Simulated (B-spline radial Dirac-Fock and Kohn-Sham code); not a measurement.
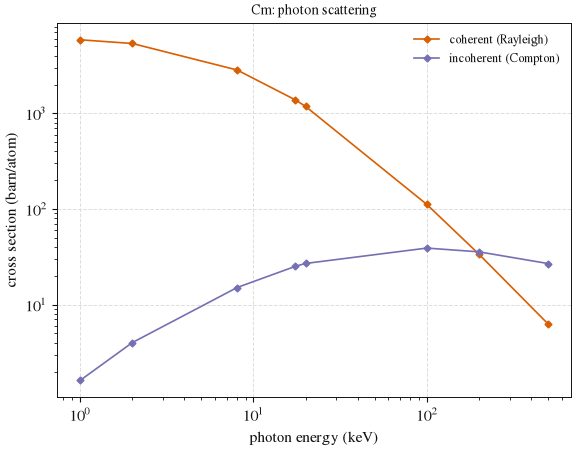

Coherent and incoherent photon scattering cross sections against photon energy, computed at the marked points and joined by straight lines. Species: neutral Cm ([Rn] 5f8 6d1 7s1), which is not the ground configuration. The calculation used Thomson × f² and Klein–Nishina × S on Dirac–Fock densities, without anomalous dispersion (a B-spline radial atomic code).

> Where does Compton scattering overtake Rayleigh scattering?

Between 100 keV and 200 keV.

> What are the two cross sections at 8.048 keV?

Coherent 2840 b, incoherent 15.1 b.
